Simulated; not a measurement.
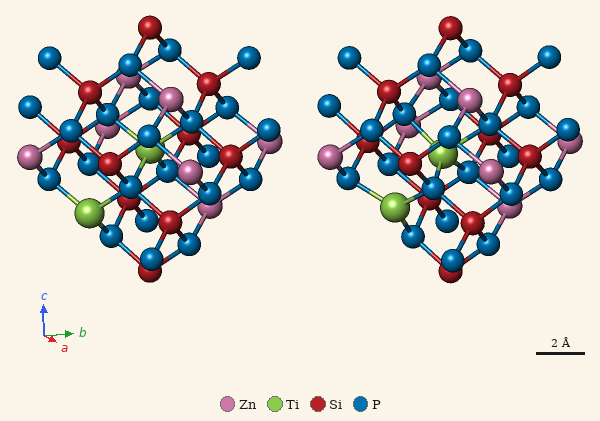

Two geometries of a defect cell of composition Zn14Ti2Si16P32, drawn at one scale. One is the start of a relaxation, the other its converged end. Style: ball-and-stick. Shown: the atoms within 5.8 Å of the atom that moves most (axes of the cell of the calculation (origin shifted)), slightly off an axis.

The calculation used DFT, PBEsol, PAW, plane waves. (plane-wave cutoff 420 eV; k-point mesh 1 × 1 × 1; mesh shifted by (0.25, 0.25, 0.25); collinear spin; atoms relaxed in a fixed cell; force threshold 0.03 eV/Å; at most 80 steps)

### Which geometry has the lower energy?

The right one is the relaxed one. The atoms of the start lie slightly off their symmetric places, so part of the fall in energy undoes that. The energy falls by 0.871 eV per cell of the calculation in 9 geometry steps. The largest force component goes from 0.97 to 0.0062 eV/Å. A Ti atom moves most: 0.37 Å along [−1 −3 −2]. Largest moves by element: Ti 0.37 Å, P 0.29 Å, Si 0.16 Å, Zn 0.08 Å. The cell stays as it was. Among the contacts that change: Ti–Ti 3.759 → 3.049 Å, P–Ti 2.328 → 2.543 Å, P–Ti 2.300 → 2.401 Å, P–Si 2.303 → 2.231 Å. Among the angles between lasting bonds that change: Ti–P–Ti 105.4° → 80.4°, P–Ti–P 110.0° → 97.4°, P–Ti–P 107.2° → 118.4°.

The PBEsol relaxation behind this (64 atoms in its input) needed 21 s on one NVIDIA GB200 GPU, with 8 threads of Arm Neoverse V2. The command was `dft run in.yaml --threads 8 --pin off --max-ram 118750MiB --runs-dir r --events-out ev --progress --plain --backend cuda --devices 0, --max-vram 170GiB`. The host was shared, so the time is rough. The program was a development build.
